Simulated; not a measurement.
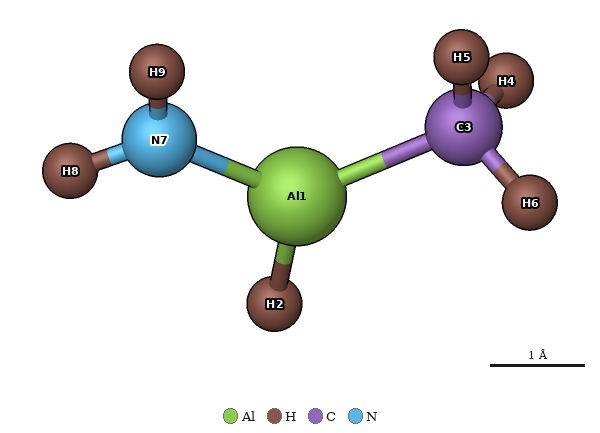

The input geometry (ball-and-stick view, seen at a tilt; atoms are numbered from 1 in the order of the input). Sticks mark near contacts.

Run report: CH6AlN, molecular dynamics (part 1 of 5)

System: CH6AlN.
Method: RKS revPBE/def2-SVP.

It belongs to a series of runs on one base structure; here: dynamics from the start. Figures and captions count atoms from 1; the log counts them from 0 in places.

## The input
```yaml
crystal:
  periodic: [false, false, false]
  atoms:
    - { symbol: Al, position_ang: [-0.025319, -0.161675, -0.041425] }
    - { symbol: H, position_ang: [-0.127501, -0.55005, 1.512307] }
    - { symbol: C, position_ang: [1.685483, 0.066901, -1.003733] }
    - { symbol: H, position_ang: [2.263769, -0.883627, -1.013164] }
    - { symbol: H, position_ang: [1.55712, 0.390084, -2.05849] }
    - { symbol: H, position_ang: [2.331376, 0.817906, -0.49765] }
    - { symbol: "N", position_ang: [-1.58937, 0.058336, -0.896676] }
    - { symbol: H, position_ang: [-2.510991, -0.046212, -0.464463] }
    - { symbol: H, position_ang: [-1.703967, 0.308235, -1.882505] }
basis:
  gaussian: { orbitals: def2-SVP }
hamiltonian:
  xc: revpbe
md:
  timestep: 1.0
  n_steps: 150
  ensemble: nvt_nose_hoover
  temperature: 500.0
  initial_velocities: maxwell_boltzmann
  seed: 785391
  nose_hoover: { tau: 100.0, chain_length: 1 }
```

Command:
```bash
dft run input.yaml --threads 1 --pin off --max-ram 2048MiB --backend cpu --events-out ev --progress --plain --runs-dir out
```

## Output
```
Engine: dft, aarch64-unknown-linux-gnu
Functional definition: revPBE
  parameter kappa = 1.245
  parameter beta = 0.06672455060314922
  exchange = pbe_x(kappa = kappa, mu = beta*pi^2/3)
  correlation = pbe_c(beta = beta)
871 factors; their error is unknown
mean field evaluation 1: about -9201.6723 eV, gradient 8.1e1 eV
mean field evaluation 2: about -9152.6355 eV, gradient 1.4e2 eV
mean field evaluation 4: about -9215.9395 eV, gradient 1.5e1 eV
mean field evaluation 8: about -9216.4792 eV, gradient 1.1e-1 eV
mean field evaluation 16: about -9216.4395 eV, gradient 5.3e-5 eV
mean field -9216.43950631 eV, -338.6979047299 hartree, gradient 5.3e-5 eV, S^2 0.000000; 0 other end points of the search recorded, 0 dependent functions left out
the calculation of the forces begins
reference -9216.43955403 eV, -338.6979064834 hartree; 16, 16 occupied and 60, 60 virtual orbitals, 871 factors
md step     0: t =     0.00 fs  T =   500.0 K  F+E_penalty+E_count = -9216.43950631 eV  E_kin = 0.452410 eV  conserved = -9215.98709632 eV  (26 SCF iters)
these checks for a lower state are left out or cut short: starts, cluster_reference, orbital_swaps, neighbouring_geometries, increment
871 factors; their error is unknown
mean field -9216.35153511 eV, -338.6946718479 hartree, gradient 2.5e-5 eV, S^2 0.000000; 0 other end points of the search recorded, 0 dependent functions left out
the calculation of the forces begins
reference -9216.35158287 eV, -338.6946736029 hartree; 16, 16 occupied and 60, 60 virtual orbitals, 871 factors
md step     1: t =     1.00 fs  T =   410.1 K  F+E_penalty+E_count = -9216.35153511 eV  E_kin = 0.371034 eV  conserved = -9215.98050267 eV  (27 SCF iters)
[... from here on the SCF iterations and repeated set-up lines of each step are left out, up to the last step ...]
md step     2: t =     2.00 fs  T =   271.0 K  F+E_penalty+E_count = -9216.21048418 eV  E_kin = 0.245208 eV  conserved = -9215.96528970 eV  (27 SCF iters)
md step     3: t =     3.00 fs  T =   267.3 K  F+E_penalty+E_count = -9216.21566410 eV  E_kin = 0.241850 eV  conserved = -9215.97385876 eV  (27 SCF iters)
md step     4: t =     4.00 fs  T =   310.7 K  F+E_penalty+E_count = -9216.26354775 eV  E_kin = 0.281085 eV  conserved = -9215.98256484 eV  (27 SCF iters)
md step     5: t =     5.00 fs  T =   265.2 K  F+E_penalty+E_count = -9216.21762520 eV  E_kin = 0.239982 eV  conserved = -9215.97782278 eV  (28 SCF iters)
md step     6: t =     6.00 fs  T =   175.0 K  F+E_penalty+E_count = -9216.12924763 eV  E_kin = 0.158371 eV  conserved = -9215.97113396 eV  (28 SCF iters)
md step     7: t =     7.00 fs  T =   142.6 K  F+E_penalty+E_count = -9216.09725970 eV  E_kin = 0.129067 eV  conserved = -9215.96852484 eV  (28 SCF iters)
md step     8: t =     8.00 fs  T =   210.3 K  F+E_penalty+E_count = -9216.16169691 eV  E_kin = 0.190243 eV  conserved = -9215.97189227 eV  (28 SCF iters)
md step     9: t =     9.00 fs  T =   319.7 K  F+E_penalty+E_count = -9216.26912819 eV  E_kin = 0.289313 eV  conserved = -9215.98044006 eV  (27 SCF iters)
md step    10: t =    10.00 fs  T =   347.0 K  F+E_penalty+E_count = -9216.29759504 eV  E_kin = 0.313959 eV  conserved = -9215.98451730 eV  (27 SCF iters)
md step    11: t =    11.00 fs  T =   263.7 K  F+E_penalty+E_count = -9216.21051638 eV  E_kin = 0.238631 eV  conserved = -9215.97301951 eV  (27 SCF iters)
md step    12: t =    12.00 fs  T =   218.2 K  F+E_penalty+E_count = -9216.16706442 eV  E_kin = 0.197428 eV  conserved = -9215.97098991 eV  (27 SCF iters)
md step    13: t =    13.00 fs  T =   242.5 K  F+E_penalty+E_count = -9216.19823878 eV  E_kin = 0.219389 eV  conserved = -9215.98043693 eV  (27 SCF iters)
md step    14: t =    14.00 fs  T =   223.7 K  F+E_penalty+E_count = -9216.17818038 eV  E_kin = 0.202408 eV  conserved = -9215.97761737 eV  (27 SCF iters)
md step    15: t =    15.00 fs  T =   170.5 K  F+E_penalty+E_count = -9216.12474915 eV  E_kin = 0.154283 eV  conserved = -9215.97254805 eV  (27 SCF iters)
md step    16: t =    16.00 fs  T =   154.1 K  F+E_penalty+E_count = -9216.10854049 eV  E_kin = 0.139432 eV  conserved = -9215.97140526 eV  (28 SCF iters)
md step    17: t =    17.00 fs  T =   197.3 K  F+E_penalty+E_count = -9216.14914369 eV  E_kin = 0.178560 eV  conserved = -9215.97313568 eV  (28 SCF iters)
md step    18: t =    18.00 fs  T =   267.3 K  F+E_penalty+E_count = -9216.21676993 eV  E_kin = 0.241839 eV  conserved = -9215.97784594 eV  (27 SCF iters)
md step    19: t =    19.00 fs  T =   288.0 K  F+E_penalty+E_count = -9216.23926224 eV  E_kin = 0.260555 eV  conserved = -9215.98207860 eV  (27 SCF iters)
md step    20: t =    20.00 fs  T =   222.4 K  F+E_penalty+E_count = -9216.17169218 eV  E_kin = 0.201223 eV  conserved = -9215.97427948 eV  (27 SCF iters)
md step    21: t =    21.00 fs  T =   191.6 K  F+E_penalty+E_count = -9216.13561490 eV  E_kin = 0.173387 eV  conserved = -9215.96641602 eV  (27 SCF iters)
md step    22: t =    22.00 fs  T =   278.9 K  F+E_penalty+E_count = -9216.22678340 eV  E_kin = 0.252329 eV  conserved = -9215.97909733 eV  (27 SCF iters)
md step    23: t =    23.00 fs  T =   336.5 K  F+E_penalty+E_count = -9216.28209805 eV  E_kin = 0.304447 eV  conserved = -9215.98291291 eV  (27 SCF iters)
md step    24: t =    24.00 fs  T =   287.6 K  F+E_penalty+E_count = -9216.22948867 eV  E_kin = 0.260244 eV  conserved = -9215.97515367 eV  (28 SCF iters)
md step    25: t =    25.00 fs  T =   227.8 K  F+E_penalty+E_count = -9216.16933742 eV  E_kin = 0.206155 eV  conserved = -9215.96964520 eV  (28 SCF iters)
md step    26: t =    26.00 fs  T =   244.7 K  F+E_penalty+E_count = -9216.18498834 eV  E_kin = 0.221393 eV  conserved = -9215.97058955 eV  (28 SCF iters)
md step    27: t =    27.00 fs  T =   326.2 K  F+E_penalty+E_count = -9216.26379058 eV  E_kin = 0.295127 eV  conserved = -9215.97632545 eV  (28 SCF iters)
md step    28: t =    28.00 fs  T =   378.7 K  F+E_penalty+E_count = -9216.31743837 eV  E_kin = 0.342645 eV  conserved = -9215.98330139 eV  (28 SCF iters)
md step    29: t =    29.00 fs  T =   308.3 K  F+E_penalty+E_count = -9216.25097460 eV  E_kin = 0.278918 eV  conserved = -9215.98140585 eV  (27 SCF iters)
md step    30: t =    30.00 fs  T =   175.5 K  F+E_penalty+E_count = -9216.11544460 eV  E_kin = 0.158763 eV  conserved = -9215.96663913 eV  (27 SCF iters)
md step    31: t =    31.00 fs  T =   169.4 K  F+E_penalty+E_count = -9216.11197091 eV  E_kin = 0.153299 eV  conserved = -9215.96908441 eV  (27 SCF iters)
md step    32: t =    32.00 fs  T =   270.2 K  F+E_penalty+E_count = -9216.21409838 eV  E_kin = 0.244518 eV  conserved = -9215.98059811 eV  (27 SCF iters)
md step    33: t =    33.00 fs  T =   318.1 K  F+E_penalty+E_count = -9216.25567205 eV  E_kin = 0.287848 eV  conserved = -9215.97967615 eV  (28 SCF iters)
md step    34: t =    34.00 fs  T =   294.3 K  F+E_penalty+E_count = -9216.22827495 eV  E_kin = 0.266316 eV  conserved = -9215.97470003 eV  (29 SCF iters)
md step    35: t =    35.00 fs  T =   271.0 K  F+E_penalty+E_count = -9216.20285233 eV  E_kin = 0.245165 eV  conserved = -9215.97126940 eV  (29 SCF iters)
md step    36: t =    36.00 fs  T =   301.2 K  F+E_penalty+E_count = -9216.23040739 eV  E_kin = 0.272527 eV  conserved = -9215.97233817 eV  (28 SCF iters)
md step    37: t =    37.00 fs  T =   360.8 K  F+E_penalty+E_count = -9216.29016331 eV  E_kin = 0.326423 eV  conserved = -9215.97923395 eV  (28 SCF iters)
md step    38: t =    38.00 fs  T =   347.0 K  F+E_penalty+E_count = -9216.28138578 eV  E_kin = 0.313979 eV  conserved = -9215.98402663 eV  (28 SCF iters)
md step    39: t =    39.00 fs  T =   219.4 K  F+E_penalty+E_count = -9216.15424707 eV  E_kin = 0.198556 eV  conserved = -9215.97322855 eV  (28 SCF iters)
md step    40: t =    40.00 fs  T =   129.8 K  F+E_penalty+E_count = -9216.06556697 eV  E_kin = 0.117427 eV  conserved = -9215.96625993 eV  (28 SCF iters)
md step    41: t =    41.00 fs  T =   165.1 K  F+E_penalty+E_count = -9216.10749982 eV  E_kin = 0.149356 eV  conserved = -9215.97677650 eV  (28 SCF iters)
md step    42: t =    42.00 fs  T =   206.1 K  F+E_penalty+E_count = -9216.14516264 eV  E_kin = 0.186455 eV  conserved = -9215.97800730 eV  (28 SCF iters)
md step    43: t =    43.00 fs  T =   203.9 K  F+E_penalty+E_count = -9216.13836838 eV  E_kin = 0.184453 eV  conserved = -9215.97397349 eV  (29 SCF iters)
md step    44: t =    44.00 fs  T =   206.3 K  F+E_penalty+E_count = -9216.13788029 eV  E_kin = 0.186664 eV  conserved = -9215.97205582 eV  (28 SCF iters)
md step    45: t =    45.00 fs  T =   247.5 K  F+E_penalty+E_count = -9216.17472129 eV  E_kin = 0.223899 eV  conserved = -9215.97254962 eV  (29 SCF iters)
md step    46: t =    46.00 fs  T =   317.1 K  F+E_penalty+E_count = -9216.24047047 eV  E_kin = 0.286960 eV  conserved = -9215.97636821 eV  (29 SCF iters)
md step    47: t =    47.00 fs  T =   352.1 K  F+E_penalty+E_count = -9216.27644866 eV  E_kin = 0.318601 eV  conserved = -9215.98206720 eV  (28 SCF iters)
md step    48: t =    48.00 fs  T =   288.4 K  F+E_penalty+E_count = -9216.21350298 eV  E_kin = 0.260956 eV  conserved = -9215.97808820 eV  (28 SCF iters)
md step    49: t =    49.00 fs  T =   203.1 K  F+E_penalty+E_count = -9216.12499625 eV  E_kin = 0.183789 eV  conserved = -9215.96778156 eV  (28 SCF iters)
md step    50: t =    50.00 fs  T =   216.8 K  F+E_penalty+E_count = -9216.14362880 eV  E_kin = 0.196170 eV  conserved = -9215.97493774 eV  (28 SCF iters)
md step    51: t =    51.00 fs  T =   257.3 K  F+E_penalty+E_count = -9216.18369926 eV  E_kin = 0.232854 eV  conserved = -9215.97937072 eV  (28 SCF iters)
md step    52: t =    52.00 fs  T =   245.3 K  F+E_penalty+E_count = -9216.16765540 eV  E_kin = 0.221931 eV  conserved = -9215.97538071 eV  (28 SCF iters)
md step    53: t =    53.00 fs  T =   219.1 K  F+E_penalty+E_count = -9216.13942070 eV  E_kin = 0.198206 eV  conserved = -9215.97193691 eV  (29 SCF iters)
md step    54: t =    54.00 fs  T =   231.9 K  F+E_penalty+E_count = -9216.14928467 eV  E_kin = 0.209835 eV  conserved = -9215.97123077 eV  (29 SCF iters)
md step    55: t =    55.00 fs  T =   291.8 K  F+E_penalty+E_count = -9216.20535069 eV  E_kin = 0.264036 eV  conserved = -9215.97434910 eV  (29 SCF iters)
md step    56: t =    56.00 fs  T =   345.1 K  F+E_penalty+E_count = -9216.25760804 eV  E_kin = 0.312221 eV  conserved = -9215.97997059 eV  (28 SCF iters)
md step    57: t =    57.00 fs  T =   316.1 K  F+E_penalty+E_count = -9216.22924666 eV  E_kin = 0.286027 eV  conserved = -9215.97943142 eV  (28 SCF iters)
md step    58: t =    58.00 fs  T =   237.6 K  F+E_penalty+E_count = -9216.14576921 eV  E_kin = 0.215001 eV  conserved = -9215.96836074 eV  (27 SCF iters)
md step    59: t =    59.00 fs  T =   248.7 K  F+E_penalty+E_count = -9216.15667990 eV  E_kin = 0.225038 eV  conserved = -9215.97047109 eV  (26 SCF iters)
md step    60: t =    60.00 fs  T =   330.5 K  F+E_penalty+E_count = -9216.23838823 eV  E_kin = 0.299053 eV  conserved = -9215.97966283 eV  (27 SCF iters)
md step    61: t =    61.00 fs  T =   355.9 K  F+E_penalty+E_count = -9216.25853546 eV  E_kin = 0.322016 eV  conserved = -9215.97864311 eV  (27 SCF iters)
md step    62: t =    62.00 fs  T =   311.3 K  F+E_penalty+E_count = -9216.21218365 eV  E_kin = 0.281642 eV  conserved = -9215.97443031 eV  (28 SCF iters)
md step    63: t =    63.00 fs  T =   258.2 K  F+E_penalty+E_count = -9216.15895100 eV  E_kin = 0.233666 eV  conserved = -9215.97069843 eV  (28 SCF iters)
md step    64: t =    64.00 fs  T =   254.1 K  F+E_penalty+E_count = -9216.15377101 eV  E_kin = 0.229917 eV  conserved = -9215.97066297 eV  (28 SCF iters)
md step    65: t =    65.00 fs  T =   295.4 K  F+E_penalty+E_count = -9216.19505141 eV  E_kin = 0.267325 eV  conserved = -9215.97605522 eV  (27 SCF iters)
md step    66: t =    66.00 fs  T =   302.8 K  F+E_penalty+E_count = -9216.20511018 eV  E_kin = 0.273991 eV  conserved = -9215.98112511 eV  (27 SCF iters)
md step    67: t =    67.00 fs  T =   223.4 K  F+E_penalty+E_count = -9216.12520199 eV  E_kin = 0.202103 eV  conserved = -9215.97459891 eV  (27 SCF iters)
md step    68: t =    68.00 fs  T =   155.1 K  F+E_penalty+E_count = -9216.05496401 eV  E_kin = 0.140367 eV  conserved = -9215.96719048 eV  (27 SCF iters)
md step    69: t =    69.00 fs  T =   195.9 K  F+E_penalty+E_count = -9216.09637553 eV  E_kin = 0.177210 eV  conserved = -9215.97279503 eV  (27 SCF iters)
md step    70: t =    70.00 fs  T =   284.7 K  F+E_penalty+E_count = -9216.17957993 eV  E_kin = 0.257635 eV  conserved = -9215.97701867 eV  (28 SCF iters)
md step    71: t =    71.00 fs  T =   337.1 K  F+E_penalty+E_count = -9216.22648608 eV  E_kin = 0.305026 eV  conserved = -9215.97842732 eV  (29 SCF iters)
md step    72: t =    72.00 fs  T =   322.2 K  F+E_penalty+E_count = -9216.20849838 eV  E_kin = 0.291502 eV  conserved = -9215.97599096 eV  (28 SCF iters)
md step    73: t =    73.00 fs  T =   271.7 K  F+E_penalty+E_count = -9216.15671578 eV  E_kin = 0.245797 eV  conserved = -9215.97175939 eV  (28 SCF iters)
md step    74: t =    74.00 fs  T =   243.5 K  F+E_penalty+E_count = -9216.12902783 eV  E_kin = 0.220289 eV  conserved = -9215.97120142 eV  (28 SCF iters)
md step    75: t =    75.00 fs  T =   243.6 K  F+E_penalty+E_count = -9216.13180647 eV  E_kin = 0.220375 eV  conserved = -9215.97545003 eV  (28 SCF iters)
md step    76: t =    76.00 fs  T =   220.3 K  F+E_penalty+E_count = -9216.11010944 eV  E_kin = 0.199322 eV  conserved = -9215.97630964 eV  (27 SCF iters)
md step    77: t =    77.00 fs  T =   178.1 K  F+E_penalty+E_count = -9216.06419568 eV  E_kin = 0.161159 eV  conserved = -9215.96987021 eV  (27 SCF iters)
md step    78: t =    78.00 fs  T =   193.0 K  F+E_penalty+E_count = -9216.07859125 eV  E_kin = 0.174674 eV  conserved = -9215.97199440 eV  (26 SCF iters)
md step    79: t =    79.00 fs  T =   251.9 K  F+E_penalty+E_count = -9216.13372570 eV  E_kin = 0.227940 eV  conserved = -9215.97537852 eV  (27 SCF iters)
md step    80: t =    80.00 fs  T =   300.8 K  F+E_penalty+E_count = -9216.17555754 eV  E_kin = 0.272178 eV  conserved = -9215.97487842 eV  (27 SCF iters)
md step    81: t =    81.00 fs  T =   330.8 K  F+E_penalty+E_count = -9216.19978685 eV  E_kin = 0.299332 eV  conserved = -9215.97415622 eV  (28 SCF iters)
md step    82: t =    82.00 fs  T =   351.0 K  F+E_penalty+E_count = -9216.21445309 eV  E_kin = 0.317584 eV  conserved = -9215.97296784 eV  (28 SCF iters)
md step    83: t =    83.00 fs  T =   374.1 K  F+E_penalty+E_count = -9216.23339621 eV  E_kin = 0.338538 eV  conserved = -9215.97352704 eV  (27 SCF iters)
md step    84: t =    84.00 fs  T =   388.3 K  F+E_penalty+E_count = -9216.24633299 eV  E_kin = 0.351379 eV  conserved = -9215.97634222 eV  (27 SCF iters)
md step    85: t =    85.00 fs  T =   355.5 K  F+E_penalty+E_count = -9216.21465225 eV  E_kin = 0.321648 eV  conserved = -9215.97706178 eV  (27 SCF iters)
md step    86: t =    86.00 fs  T =   283.2 K  F+E_penalty+E_count = -9216.14033471 eV  E_kin = 0.256216 eV  conserved = -9215.97048522 eV  (27 SCF iters)
md step    87: t =    87.00 fs  T =   262.7 K  F+E_penalty+E_count = -9216.11820272 eV  E_kin = 0.237695 eV  conserved = -9215.96886834 eV  (27 SCF iters)
md step    88: t =    88.00 fs  T =   322.2 K  F+E_penalty+E_count = -9216.17534345 eV  E_kin = 0.291544 eV  conserved = -9215.97432074 eV  (27 SCF iters)
md step    89: t =    89.00 fs  T =   386.7 K  F+E_penalty+E_count = -9216.23456776 eV  E_kin = 0.349920 eV  conserved = -9215.97781057 eV  (27 SCF iters)
md step    90: t =    90.00 fs  T =   386.2 K  F+E_penalty+E_count = -9216.23156821 eV  E_kin = 0.349483 eV  conserved = -9215.97814530 eV  (27 SCF iters)
md step    91: t =    91.00 fs  T =   316.2 K  F+E_penalty+E_count = -9216.15929097 eV  E_kin = 0.286089 eV  conserved = -9215.97191042 eV  (28 SCF iters)
md step    92: t =    92.00 fs  T =   258.7 K  F+E_penalty+E_count = -9216.10067961 eV  E_kin = 0.234076 eV  conserved = -9215.96749897 eV  (28 SCF iters)
md step    93: t =    93.00 fs  T =   275.6 K  F+E_penalty+E_count = -9216.11706162 eV  E_kin = 0.249387 eV  conserved = -9215.97062461 eV  (28 SCF iters)
md step    94: t =    94.00 fs  T =   322.0 K  F+E_penalty+E_count = -9216.16304190 eV  E_kin = 0.291388 eV  conserved = -9215.97692669 eV  (28 SCF iters)
md step    95: t =    95.00 fs  T =   315.2 K  F+E_penalty+E_count = -9216.15342641 eV  E_kin = 0.285221 eV  conserved = -9215.97597518 eV  (27 SCF iters)
md step    96: t =    96.00 fs  T =   271.2 K  F+E_penalty+E_count = -9216.10569150 eV  E_kin = 0.245397 eV  conserved = -9215.97038282 eV  (27 SCF iters)
md step    97: t =    97.00 fs  T =   266.5 K  F+E_penalty+E_count = -9216.09930502 eV  E_kin = 0.241166 eV  conserved = -9215.97037473 eV  (27 SCF iters)
md step    98: t =    98.00 fs  T =   319.4 K  F+E_penalty+E_count = -9216.14608456 eV  E_kin = 0.289014 eV  conserved = -9215.97167022 eV  (26 SCF iters)
md step    99: t =    99.00 fs  T =   389.1 K  F+E_penalty+E_count = -9216.21200739 eV  E_kin = 0.352041 eV  conserved = -9215.97744658 eV  (28 SCF iters)
md step   100: t =   100.00 fs  T =   392.8 K  F+E_penalty+E_count = -9216.21227990 eV  E_kin = 0.355439 eV  conserved = -9215.97751816 eV  (28 SCF iters)
md step   101: t =   101.00 fs  T =   320.1 K  F+E_penalty+E_count = -9216.13790785 eV  E_kin = 0.289620 eV  conserved = -9215.97189540 eV  (28 SCF iters)
md step   102: t =   102.00 fs  T =   247.7 K  F+E_penalty+E_count = -9216.06668891 eV  E_kin = 0.224123 eV  conserved = -9215.96852506 eV  (28 SCF iters)
md step   103: t =   103.00 fs  T =   230.4 K  F+E_penalty+E_count = -9216.05068139 eV  E_kin = 0.208448 eV  conserved = -9215.97019358 eV  (28 SCF iters)
```

Run time: a run of the revPBE/def2-SVP dynamics calculation behind this (9 atoms in its input) took 4.8 min (wall time) on one thread of Arm Neoverse V1, with a peak memory of 0.13 GiB. The host was shared with other jobs. The program was a development build.
